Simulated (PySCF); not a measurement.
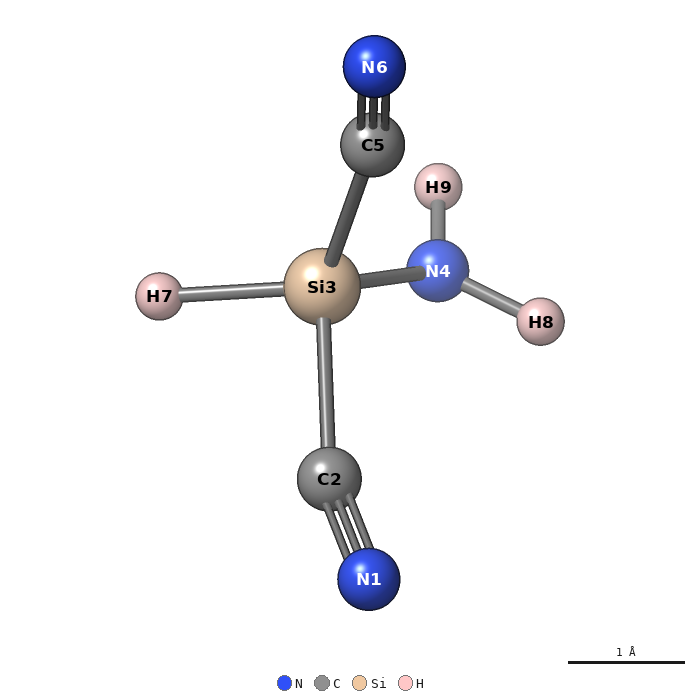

Orthographic view. Atoms fade into the background with distance from the viewer. Geometry: a frame of a GFN2-xTB molecular-dynamics simulation, not a minimum.

Write a Z-matrix (Å, degrees) in the order of the atom numbers, with these reference atoms: 2 to 1; 3 to 2, 1; 4 to 3, 2, 1; 5 to 3, 4, 2; 6 to 5, 2, 1; 7 to 3, 4, 5; 8 to 4, 3, 7; 9 to 4, 8, 3.

```
N  
C    1   1.201
Si   2   1.877   1   160.1
N    3   1.729   2   115.3   1    90.9
C    3   1.875   4   113.4   2   119.6
N    5   1.153   2   135.1   1   -32.2
H    3   1.494   4   106.3   5   133.4
H    4   1.030   3   104.5   7  -150.4
H    4   0.970   8   119.3   3   149.4
```

The PBE0/pcSseg-1 NMR shielding run behind this (9 atoms in its input) took 20 s of wall time on one thread (processor not recorded).
